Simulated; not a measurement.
**BFH5P: composite energy at a relaxed geometry**

Aim: a composite energy at a relaxed geometry, for BFH5P, run from a script. SMILES: F[BH2-][PH3+].

Computed with an electronic-structure code through its Python package. The levels of theory stand in the script.

### 1 Starting point

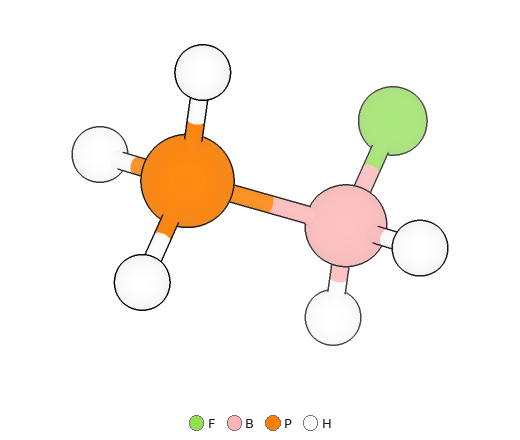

The starting structure, viewed from a chosen angle; fluorine green, boron pink, phosphorus orange, hydrogen white.

No structure file is read: the coordinates are typed or built in the script.

### 2 The code

File composite.py:

```python
"""A composite energy for BFH5P: DFT geometry, MP2 basis limit, coupled-cluster correction."""

import itertools
import logging
import sys

import dft as az
from ase.data import atomic_numbers, covalent_radii
import numpy as np

logging.basicConfig(stream=sys.stdout, format="%(levelname)s:%(name)s:%(message)s")
logger = logging.getLogger("run")
logger.setLevel(logging.INFO)

BASIS_SET = "def2-SVP"
XC = "b3lyp"
VDW = "d3bj"


def main() -> None:
    geometry_ang = [
        ("F", (1.6254, 0.1613, -1.1049)),
        ("B", (0.9474, -0.0571, 0.1624)),
        ("P", (-0.9249, 0.0444, -0.098)),
        ("H", (1.2312, -1.134, 0.5844)),
        ("H", (1.285, 0.7772, 0.9425)),
        ("H", (-1.2602, 1.3174, -0.5965)),
        ("H", (-1.3237, -0.942, -1.0198)),
        ("H", (-1.5801, -0.1672, 1.1298)),
    ]
    geometry = az.Crystal.molecule()
    for symbol, xyz in geometry_ang:
        geometry = geometry.atom(symbol, xyz)

    calculation = geometry.calculation()
    calculation = calculation.basis(gaussian=BASIS_SET).functional(XC, dispersion=VDW)
    symbols = [site.symbol for site in geometry.cartesian_sites]
    start = np.array([site.position_ang for site in geometry.cartesian_sites], dtype=float)
    r = calculation.relax(force_tolerance=0.01).run(threads=1).report
    end = np.array(r["positions_ang"])
    # pairs closer than 1.2 times the sum of covalent radii, before or after
    radius = [covalent_radii[atomic_numbers[s]] for s in symbols]
    span = lambda where, i, j: np.linalg.norm(where[i] - where[j])
    bonded = [(i, j) for i, j in itertools.combinations(range(len(symbols)), 2) if min(span(start, i, j), span(end, i, j)) < 1.2 * (radius[i] + radius[j])]
    logger.info("pair        before    after (A)")
    for i, j in bonded:
        print(f"{symbols[i]}{i}-{symbols[j]}{j}".ljust(10), f"{span(start, i, j):8.4f} {span(end, i, j):8.4f}")
    for first, second in list(itertools.combinations(bonded, 2)):
        shared = set(first) & set(second)
        if shared and symbols[(j := shared.pop())] != "H":
            i, k = sorted((set(first) | set(second)) - {j})
            u, v = end[i] - end[j], end[k] - end[j]
            angle = np.degrees(np.arccos(np.clip(u @ v / np.linalg.norm(u) / np.linalg.norm(v), -1, 1)))
            logger.info(f"final angle {symbols[i]}{i}-{symbols[j]}{j}-{symbols[k]}{k}: {angle:.2f} deg")

    minimum = az.Crystal.molecule()
    for symbol, place in zip(symbols, end):
        minimum = minimum.atom(symbol, place.tolist())
    at_minimum = minimum.calculation()
    # MP2 extrapolated to the basis limit, plus the small-basis difference CCSD(T) - MP2
    level = lambda method, basis: at_minimum.basis(gaussian=basis).correlation(method).run(threads=1).report
    small, large, cluster = level("mp2", "cc-pVDZ"), level("mp2", "cc-pVTZ"), level("ccsd_t", "cc-pVDZ")
    corr = lambda each: (each["free_energy_ev"] - each["reference_energy_ev"]) / 27.211386246
    mp2_limit = (27 * corr(large) - 8 * corr(small)) / 19
    pieces = {"HF / cc-pVTZ": large["reference_energy_ev"] / 27.211386246, "MP2 correlation, DZ-TZ limit": mp2_limit, "CCSD(T) - MP2 / cc-pVDZ": corr(cluster) - corr(small)}
    for name, value in pieces.items():
        logger.info(f"{name:32s} {value:14.6f} Ha")
    logger.info(f"{'sum':32s} {sum(pieces.values()):14.6f} Ha")
    print("T1 diagnostic", round(cluster["correlation"]["coupled_cluster"]["t1_diagnostic"], 4))


if __name__ == "__main__":
    main()
```

### 3 The run

On the command line:

```
> python composite.py
```

What it wrote:

```text
INFO:run:pair        before    after (A)
F0-B1        1.4538   1.3719
B1-P2        1.8930   2.1197
B1-H3        1.1909   1.2229
B1-H4        1.1910   1.2229
P2-H5        1.4076   1.4195
P2-H6        1.4077   1.4195
P2-H7        1.4077   1.4160
INFO:run:final angle F0-B1-P2: 108.52 deg
INFO:run:final angle F0-B1-H3: 116.58 deg
INFO:run:final angle F0-B1-H4: 116.58 deg
INFO:run:final angle P2-B1-H3: 96.96 deg
INFO:run:final angle P2-B1-H4: 96.96 deg
INFO:run:final angle B1-P2-H5: 121.74 deg
INFO:run:final angle B1-P2-H6: 121.74 deg
INFO:run:final angle B1-P2-H7: 111.18 deg
INFO:run:final angle H3-B1-H4: 116.44 deg
INFO:run:final angle H5-P2-H6: 98.94 deg
INFO:run:final angle H5-P2-H7: 99.53 deg
INFO:run:final angle H6-P2-H7: 99.53 deg
INFO:run:HF / cc-pVTZ                        -467.854943 Ha
INFO:run:MP2 correlation, DZ-TZ limit          -0.592913 Ha
INFO:run:CCSD(T) - MP2 / cc-pVDZ               -0.053468 Ha
INFO:run:sum                                 -468.501324 Ha
T1 diagnostic 0.012
```

Wall time 27 s (1 thread of Arm Neoverse V1, shared host); peak memory 0.33 GiB.

### 4 How the relaxation of run 0 went

The steps of the relaxation:

| step | E - E(step 1) (eV) | largest force component (eV/Å) |
| --- | --- | --- |
| 1 | 0.0000 | 2.8073 |
| 2 | -0.3860 | 1.4102 |
| 3 | -0.4597 | 0.8556 |
| 4 | -0.5027 | 0.3468 |
| 5 | -0.5108 | 0.1710 |
| 6 | -0.5137 | 0.0736 |
| 7 | -0.5138 | 0.0291 |
| 8 | -0.5142 | 0.0121 |
| 9 | -0.5142 | 0.0021 |

Step 1 is the start.

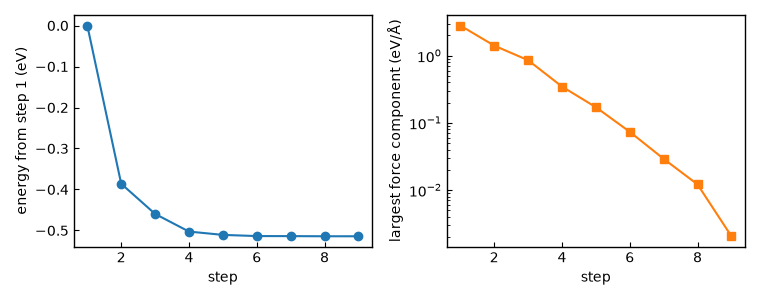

Energy and largest force along the relaxation.

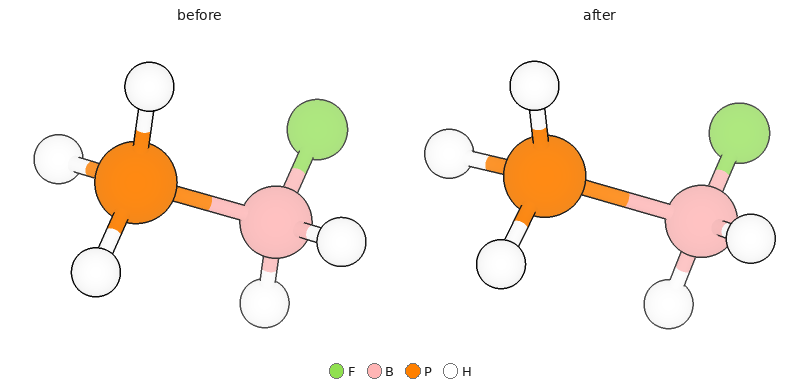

Before and after, at one scale.

Before: Bond lengths: F1–B2 1.454 Å, B2–P3 1.893 Å, B2–H4 1.191 Å, B2–H5 1.191 Å, P3–H6 1.408 Å, P3–H7 1.408 Å, P3–H8 1.408 Å. Angles: F1–B2–P3 109.5°, F1–B2–H4 109.5°, F1–B2–H5 109.5°, P3–B2–H4 109.4°, P3–B2–H5 109.4°, H4–B2–H5 109.5°, B2–P3–H6 109.4°, B2–P3–H7 109.4°, B2–P3–H8 109.4°, H6–P3–H7 109.5°, H6–P3–H8 109.5°, H7–P3–H8 109.5°.

After: Bond lengths: F1–B2 1.372 Å, B2–P3 2.120 Å, B2–H4 1.223 Å, B2–H5 1.223 Å, P3–H6 1.419 Å, P3–H7 1.419 Å, P3–H8 1.416 Å. Angles: F1–B2–P3 108.5°, F1–B2–H4 116.6°, F1–B2–H5 116.6°, P3–B2–H4 97.0°, P3–B2–H5 97.0°, H4–B2–H5 116.4°, B2–P3–H6 121.7°, B2–P3–H7 121.7°, B2–P3–H8 111.2°, H6–P3–H7 98.9°, H6–P3–H8 99.5°, H7–P3–H8 99.5°.

Run 0 is this relaxation; the runs after it count from 1.

### 5 The runs side by side

From the records of these 3 runs:

| run | basis | method | energy (eV) | iterations in all | CPU time (s) |
| --- | --- | --- | --- | --- | --- |
| 1 | cc-pVDZ | mp2 | -12740.7152 | 14 | 0.58 |
| 2 | cc-pVTZ | mp2 | -12745.7364 | 14 | 2.5 |
| 3 | cc-pVDZ | ccsd_t | -12742.1701 | 20 | 2.3 |

### 6 What came out

| quantity | value |
| --- | --- |
| T1 diagnostic | 0.012 |
| runs compared | 3 |

In words: All 3 runs converged (14 to 20 cycles). A T1 diagnostic under about 0.02 supports a single-reference treatment, as here. Run 0: After 8 moves the largest shift is 0.263 Å. Caveats:
- The sum leaves out core correlation, relativity, the Hartree-Fock basis error and zero-point energy; a DZ-TZ extrapolation is rough.
- b3lyp holds the VWN-RPA fit, as in Gaussian; the form of ORCA and Turbomole is b3lyp5.
- Inner cores stay frozen, so this is valence correlation.
- For Al to Cl the sets with a tight d function, cc-pV(X+d)Z, are usual.
- An extrapolation from small basis sets is rough.
